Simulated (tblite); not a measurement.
Frequency calculation of C4H6S2

System: C4H6S2, SMILES CC1SC=CS1.
Method: GFN2-xTB harmonic vibrations, gas phase (tblite 0.8.0).

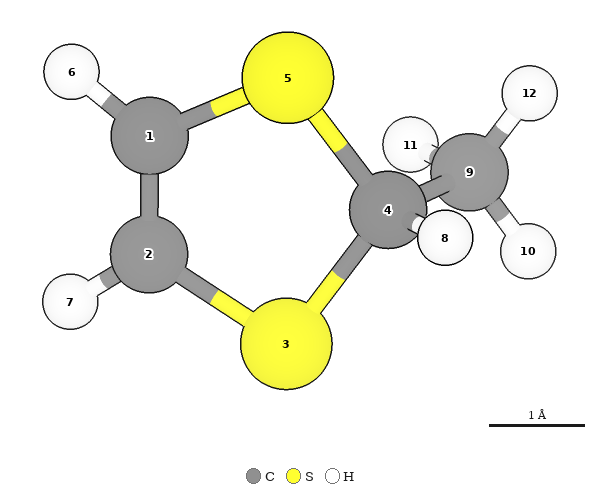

The input geometry (ball-and-stick view, seen at a tilt; atoms are numbered from 1 in the order of the input). Bond lengths as drawn: C–C 1.33 to 1.52 Å, C–H 1.07 to 1.09 Å and C–S 1.75 to 1.84 Å.

## Input file
```
{"job": {"kind": "ir", "xc": "GFN2-xTB", "basis": "xTB"}, "charge": 0, "multiplicity": 1}
C     -1.163902     0.100985    -0.555419
C     -0.350579    -0.915053    -0.813649
S      1.136523    -1.039813     0.101264
C      1.040006     0.647193     0.823475
S     -0.691520     1.245755     0.681594
H     -2.110181     0.280798    -1.030427
H     -0.529434    -1.693228    -1.531875
H      1.275819     0.566782     1.885204
C      1.992230     1.589435     0.113313
H      3.013685     1.224683     0.201023
H      1.734326     1.657324    -0.941627
H      1.929957     2.582444     0.553641
```

The first line tells a small driver script what to run in tblite; the rest is the geometry in Å.

Launched with:
```bash
OMP_NUM_THREADS=1 python <driver script> task.json out
```

## What the program printed
```
mode    cm-1     km/mol
  1      71.2      5.18
  2     206.7      0.02
  3     275.8      0.18
  4     304.7      4.12
  5     353.7      0.12
  6     435.7      0.77
  7     577.9      0.16
  8     642.7      0.69
  9     693.4      6.47
 10     696.9     18.56
 11     751.9      0.32
 12     775.5     35.80
 13     791.1     15.68
 14    1001.6      4.54
 15    1036.8      3.00
 16    1065.1      1.75
 17    1070.5      4.82
 18    1126.9      0.05
 19    1183.4     26.43
 20    1247.5     11.88
 21    1400.5     12.38
 22    1474.4      8.02
 23    1480.3      2.58
 24    1599.9     24.57
 25    2970.1      5.13
 26    3029.5     14.01
 27    3030.9     12.05
 28    3036.9      7.84
 29    3127.9      0.00
 30    3139.3      4.32
ZPE 230.872  H(298)-E 250.873  G(298)-E 150.025 kJ/mol  S 338.25 J/(mol K)
```

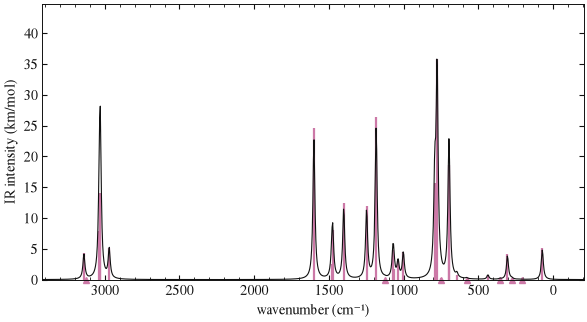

Harmonic infrared spectrum, unscaled: sticks (degenerate modes added up, dark ones marked on the axis) with a Lorentzian envelope of 16 cm⁻¹ full width, scaled to the tallest stick. 30 modes from 71 to 3139 cm⁻¹, none imaginary. The strongest line is at 776 cm⁻¹ (36 km/mol).

## Summary

| quantity | value |
| --- | --- |
| outcome | converged |
| total energy | −492.1342 eV |
| zero-point energy | 55.1800 kcal/mol |
| hardware | 1 CPU thread, shared host |
| peak memory | 0.38 GiB |

Time and hardware: the GFN2-xTB harmonic vibrations run behind this (12 atoms in its input) took 0.3 s (wall time) on one thread of Arm Neoverse V2. The machine was shared, so the time is rough.
